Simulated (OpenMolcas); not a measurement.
C3H9Sb (SMILES C[Sb](C)C): the dipole moment, rung by rung

The species is C3H9Sb (13 atoms), meant as a singlet with charge 0. SMILES: `C[Sb](C)C`. Geometry: relaxed at PBE0-D4/def2-TZVP.

Each level gives the dipole moment (D). The values are calculated.

```tsv
level	kind	program	value (D)	CPU time
HF/def2-SVP (core potential)	Hartree–Fock	OpenMolcas	0.66	38 s
SVWN5/def2-SVP (core potential)	LDA	OpenMolcas	0.79	66 s
BLYP/def2-SVP (core potential)	GGA	OpenMolcas	0.59	1.7 min
revPBE/def2-SVP (core potential)	GGA	OpenMolcas	0.66	1.7 min
TPSS/def2-SVP (core potential)	meta-GGA	OpenMolcas	0.69	2.2 min
PBE0/def2-SVP (core potential)	global hybrid	OpenMolcas	0.69	1.9 min
```

The values span 0.59 to 0.79 D. Magnitudes only. Times are those of the runs behind each value, whatever else they computed, on shared processors: orders of magnitude only.

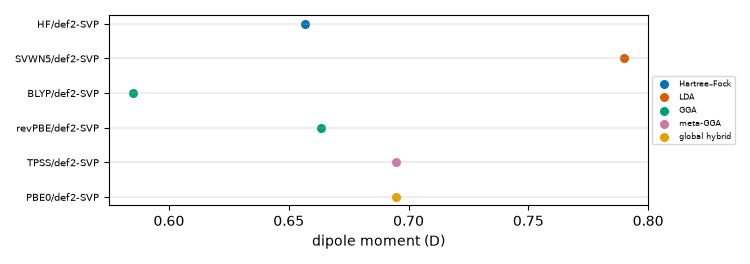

The values of the table, level by level.

Hardware used for the timed runs behind this: one thread of AMD EPYC 7R43 (Zen 3). The hosts were shared with other jobs.
